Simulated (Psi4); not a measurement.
**Single-point calculation, with input and output: CoF2**

CoF2, multiplicity 4, SMILES [F][Co][F], computed with wB97M-V/pcseg-2, UKS (Psi4 1.11).

The geometry comes from this level: GFN2-xTB.

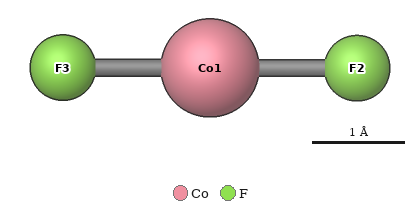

**Figure 1.** The structure (ball-and-stick view, seen on its broad side; atoms are numbered from 1 in the order of the input). Sticks mark near contacts.

Input file (calc.py):
```python
import psi4

psi4.set_memory(1600000000)
psi4.set_num_threads(1)
psi4.set_output_file('output.dat', False)

geom = psi4.geometry("""
0 4
Co     0.00003779     0.00001890     0.00013228
F     -0.02993326    -0.03700084     3.05426985
F      0.02991436     0.03698194    -3.05440213
units bohr
symmetry c1
""")

psi4.set_options({
    'basis': 'pcseg-2',
    'reference': 'uks',
    'puream': True,
    'scf_type': 'pk',
    'dft_radial_points': 99,
    'dft_spherical_points': 590,
    'maxiter': 150,
})

E, wfn = psi4.energy("WB97M-V", return_wfn=True)
print(f'WB97M-V energy: {E:.10f} Eh')
```

Launched with:
```bash
python calc.py
```

Output:
```
Psi4 1.11 release

   => Loading Basis Set <=

    Name: PCSEG-2
    Role: ORBITAL
    Keyword: BASIS

         ---------------------------------------------------------
                                   SCF
                              UKS Reference
                        1 Threads,   1525 MiB Core
         ---------------------------------------------------------

  ==> Geometry <==

    Molecular point group: c1
    Full point group: C1v

    Geometry (in Bohr), charge = 0, multiplicity = 4:

       Center              X                  Y                   Z               Mass
    ------------   -----------------  -----------------  -----------------  -----------------
         CO           0.000007399835     0.000021500107     0.000077455295    58.933194290000
         F            0.000007399835     0.000021500107     3.054586420984    18.998403162730
         F           -0.000030354179    -0.000088193605    -3.054826687911    18.998403162730

  Running in c1 symmetry.

  Rotational constants: A = 774601927.50868  B =      0.16979  C =      0.16979 [cm^-1]
  Rotational constants: A = 23221981581936.47266  B =   5090.12964  C =   5090.12964 [MHz]
  Nuclear repulsion =  172.356981748166675

  Charge       = 0
  Multiplicity = 4
  Electrons    = 45
  Nalpha       = 24
  Nbeta        = 21

  ==> Algorithm <==

  SCF Algorithm Type is PK.
  DIIS enabled.
  MOM disabled.
  Fractional occupation disabled.
  Guess Type is SAD.
  Energy threshold   = 1.00e-06
  Density threshold  = 1.00e-06
  Integral threshold = 1.00e-12

  ==> Primary Basis <==

  Basis Set: PCSEG-2
    Blend: PCSEG-2
    Number of shells: 36
    Number of basis functions: 116
    Number of Cartesian functions: 141
    Spherical Harmonics?: true
    Max angular momentum: 4

  ==> DFT Potential <==

   => LibXC <=

    Version 7.1.2

   => Composite Functional: WB97M-V <=

    wB97M-V Hyb-GGA Exchange-Correlation Functional

    Deriv               =              1
    GGA                 =           TRUE
    Meta                =           TRUE

    Exchange Hybrid     =           TRUE
    MP2 Hybrid          =          FALSE

   => Exchange-Correlation Functionals <=

    1.0000   wB97M-V exchange-correlation functional

   => Exact (HF) Exchange <=

    0.8500            HF,LR [omega = 0.3000]
    0.1500               HF

   => LibXC Density Thresholds  <==

    XC_HYB_MGGA_XC_WB97M_V:  1.00E-13

   => VV10 Non-Local Parameters <=

    VV10 B              =     6.0000E+00
    VV10 C              =     1.0000E-02

   => Molecular Quadrature <=

    Radial Scheme          =       TREUTLER
    Pruning Scheme         =           NONE
    Nuclear Scheme         =       TREUTLER

    Blocking Scheme        =         OCTREE
    BS radius alpha        =              1
    Pruning alpha          =              1
    Radial Points          =             99
    Spherical Points       =            590
    Total Points           =         167818
    Total Blocks           =           1292
    Max Points             =            256
    Max Functions          =            115
    Weights Tolerance      =       1.00E-15

  ==> Integral Setup <==

  Using in-core PK algorithm.
   Calculation information:
      Number of atoms:                   3
      Number of AO shells:              36
      Number of primitives:             84
      Number of atomic orbitals:       141
      Number of basis functions:       116

      Integral cutoff                 1.00e-12
      Number of threads:                 1

  Performing in-core PK
  Using 69084873 doubles for integral storage.
  We computed 203371 shell quartets total.
  Whereas there are 222111 unique shell quartets.

  Computing range-separated integrals for PK
  We computed 203371 wK shell quartets total.
  Whereas there are 222111 wK unique shell quartets.

  ==> DiskJK: Disk-Based J/K Matrices <==

    J tasked:                  Yes
    K tasked:                  Yes
    wK tasked:                 Yes
    Omega:               3.000E-01
    Memory [MiB]:             1029
    Schwarz Cutoff:          1E-12

  Cached 10.1% of DFT collocation blocks in 0.102 [GiB].

  Minimum eigenvalue in the overlap matrix is 3.8862486052E-03.
  Reciprocal condition number of the overlap matrix is 9.3263214529E-04.
    Using symmetric orthogonalization.

  ==> Pre-Iterations <==

  SCF Guess: Superposition of Atomic Densities via on-the-fly atomic UHF (no occupation information).

   -------------------------
    Irrep   Nso     Nmo
   -------------------------
     A        116     116
   -------------------------
    Total     116     116
   -------------------------

  ==> Iterations <==

                        Total Energy        Delta E     RMS |[F,P]|

   @UKS iter SAD: -1580.57661215072994   -1.58058e+03   0.00000e+00
   @UKS iter   1: -1576.64495689969544    3.93166e+00   3.79562e-02 DIIS/ADIIS
   @UKS iter   2: -1553.60671882030829    2.30382e+01   7.53366e-02 DIIS/ADIIS
   @UKS iter   3: -1580.65898015467678   -2.70523e+01   2.48194e-02 DIIS/ADIIS
   @UKS iter   4: -1582.30850812864446   -1.64953e+00   6.95754e-03 DIIS/ADIIS
   @UKS iter   5: -1582.47387460320601   -1.65366e-01   1.85132e-03 DIIS/ADIIS
   @UKS iter   6: -1582.48516981145031   -1.12952e-02   7.36664e-04 DIIS/ADIIS
   @UKS iter   7: -1582.48801217824621   -2.84237e-03   3.11860e-04 DIIS/ADIIS
   @UKS iter   8: -1582.48901359263027   -1.00141e-03   1.08391e-04 DIIS/ADIIS
   @UKS iter   9: -1582.48915061867592   -1.37026e-04   6.55052e-05 DIIS
   @UKS iter  10: -1582.48917144574625   -2.08271e-05   1.72502e-05 DIIS
   @UKS iter  11: -1582.48917267147363   -1.22573e-06   2.21144e-06 DIIS
   @UKS iter  12: -1582.48917276094335   -8.94697e-08   5.93686e-07 DIIS
  Energy and wave function converged.

  ==> Post-Iterations <==

   Electrons on quadrature grid:
      Nalpha   =   23.9999994648 ; deviation = -5.352e-07
      Nbeta    =   20.9999995423 ; deviation = -4.577e-07
      Ntotal   =   44.9999990071 ; deviation = -9.929e-07

   @Spin Contamination Metric:   1.693740255E-02
   @S^2 Expected:                3.750000000E+00
   @S^2 Observed:                3.766937403E+00
   @S   Expected:                1.500000000E+00
   @S   Observed:                1.500000000E+00

    Orbital Energies [Eh]
    ---------------------

    Alpha Occupied:

       1A   -278.102621     2A    -33.224466     3A    -28.764282
       4A    -28.764206     5A    -28.760498     6A    -24.886673
       7A    -24.886621     8A     -4.090092     9A     -2.754684
      10A     -2.748076    11A     -2.747925    12A     -1.312149
      13A     -1.290527    14A     -0.665560    15A     -0.642909
      16A     -0.642861    17A     -0.585963    18A     -0.556064
      19A     -0.547128    20A     -0.547118    21A     -0.546949
      22A     -0.473180    23A     -0.473149    24A     -0.445671

    Alpha Virtual:

      25A      0.038495    26A      0.131200    27A      0.131238
      28A      0.256807    29A      0.271496    30A      0.372601
      31A      0.375859    32A      0.460677    33A      0.486946
      34A      0.486965    35A      0.560671    36A      0.626076
      37A      0.626087    38A      0.677844    39A      0.677856
      40A      0.794123    41A      1.013915    42A      1.086743
      43A      1.155334    44A      1.155422    45A      1.317382
      46A      1.590056    47A      1.590097    48A      1.606112
      49A      1.620827    50A      1.810452    51A      1.810497
      52A      1.852923    53A      1.873920    54A      1.875193
      55A      1.975985    56A      1.976317    57A      2.381201
      58A      2.381223    59A      2.419700    60A      2.445449
      61A      2.445453    62A      2.486797    63A      2.497522
      64A      2.545599    65A      2.733708    66A      2.790090
      67A      2.790118    68A      3.038325    69A      3.038337
      70A      3.187097    71A      3.187122    72A      3.371297
      73A      3.865776    74A      4.083897    75A      4.489457
      76A      4.489791    77A      4.497168    78A      4.497168
      79A      4.499333    80A      4.499333    81A      4.552673
      82A      4.553369    83A      4.654759    84A      4.666871
      85A      4.666885    86A      4.873784    87A      4.957634
      88A      4.957652    89A      5.086113    90A      5.947228
      91A      7.632572    92A      7.633665    93A      7.640795
      94A      7.640898    95A      7.674389    96A      7.674418
      97A      7.829336    98A      7.829346    99A      7.944169
     100A      8.009095   101A      8.009097   102A      8.026983
     103A      8.027082   104A      8.055596   105A      8.074056
     106A      8.420709   107A      8.539553   108A      8.539608
     109A      9.228343   110A     10.105503   111A     10.105505
     112A     10.107279   113A     10.131921   114A     10.459663
     115A     10.459729   116A     10.949202

    Beta Occupied:

       1A   -278.101028     2A    -33.146117     3A    -28.702862
       4A    -28.702843     5A    -28.698467     6A    -24.880783
       7A    -24.880734     8A     -3.944757     9A     -2.597981
      10A     -2.587944    11A     -2.587918    12A     -1.299043
      13A     -1.276563    14A     -0.633683    15A     -0.552512
      16A     -0.552495    17A     -0.538056    18A     -0.521512
      19A     -0.521499    20A     -0.487037    21A     -0.394396

    Beta Virtual:

      22A     -0.040585    23A     -0.014722    24A     -0.014610
      25A      0.059763    26A      0.142859    27A      0.142868
      28A      0.261166    29A      0.288794    30A      0.387992
      31A      0.405611    32A      0.468992    33A      0.502958
      34A      0.502984    35A      0.562823    36A      0.630606
      37A      0.630615    38A      0.688729    39A      0.688748
      40A      0.797568    41A      1.024922    42A      1.097045
      43A      1.206858    44A      1.206907    45A      1.356593
      46A      1.647670    47A      1.655449    48A      1.655514
      49A      1.690569    50A      1.829805    51A      1.829823
      52A      1.883314    53A      1.885315    54A      1.887262
      55A      1.983450    56A      1.983964    57A      2.398864
      58A      2.398889    59A      2.449045    60A      2.499236
      61A      2.499246    62A      2.552707    63A      2.555645
      64A      2.570326    65A      2.752956    66A      2.818413
      67A      2.818431    68A      3.055154    69A      3.055162
      70A      3.213869    71A      3.213888    72A      3.439272
      73A      3.882602    74A      4.096762    75A      4.494596
      76A      4.494772    77A      4.505450    78A      4.505450
      79A      4.507654    80A      4.507654    81A      4.560348
      82A      4.561081    83A      4.662883    84A      4.674297
      85A      4.674308    86A      4.879218    87A      4.972791
      88A      4.972806    89A      5.118517    90A      5.975973
      91A      7.657602    92A      7.658286    93A      7.661950
      94A      7.662084    95A      7.704950    96A      7.704965
      97A      7.845704    98A      7.845709    99A      7.977684
     100A      8.109159   101A      8.117451   102A      8.128976
     103A      8.128977   104A      8.161429   105A      8.177422
     106A      8.438911   107A      8.604085   108A      8.604129
     109A      9.277431   110A     10.252519   111A     10.252525
     112A     10.298094   113A     10.334770   114A     10.607665
     115A     10.607748   116A     11.059882

    Final Occupation by Irrep:
              A
    DOCC [    21 ]
    SOCC [     3 ]
    NA   [    24 ]
    NB   [    21 ]

  @UKS Final Energy: -1582.48917276094335

   => Energetics <=

    Nuclear Repulsion Energy =            172.3569817481666746
    One-Electron Energy =               -2536.8195348330286834
    Two-Electron Energy =                 844.2450068392852245
    DFT Exchange-Correlation Energy =     -62.4599577301452058
    Empirical Dispersion Energy =           0.0000000000000000
    VV10 Nonlocal Energy =                  0.1883312147785156
    Total Energy =                      -1582.4891727609433474

  UHF NO Occupations:
  HONO-2 :   22  A 1.0000000
  HONO-1 :   23  A 1.0000000
  HONO-0 :   24  A 1.0000000
  LUNO+0 :   25  A 0.0062415
  LUNO+1 :   26  A 0.0006700
  LUNO+2 :   27  A 0.0004280
  LUNO+3 :   28  A 0.0004277

Computation Completed

Properties will be evaluated at   0.000000,   0.000000,   0.000000 [a0]

Properties computed using the SCF density matrix

 Multipole Moments:

 ------------------------------------------------------------------------------------
     Multipole            Electronic (a.u.)      Nuclear  (a.u.)        Total (a.u.)
 ------------------------------------------------------------------------------------

 L = 1.  Multiply by 2.5417464519 to convert [e a0] to [Debye]
 Dipole X            :          0.0000212           -0.0000068            0.0000144
 Dipole Y            :          0.0000616           -0.0000197            0.0000419
 Dipole Z            :          0.0005073           -0.0000711            0.0004362
 Magnitude           :                                                    0.0004385

 ------------------------------------------------------------------------------------

	total time  =         91 seconds =       1.52 minutes
```

Standard output:
```
WB97M-V energy: -1582.4891727609 Eh
```

Key numbers:

- outcome: converged
- total energy: −1582.489173 hartree
- basis functions: 116
- ⟨S²⟩: 3.767
- dipole moment: 0.00 D
- hardware: 1 thread of Intel Xeon @ 2.50GHz (Skylake/Cascade Lake), 16 GiB of memory available, shared host
- wall time: 93 s
- peak memory: 0.9 GiB
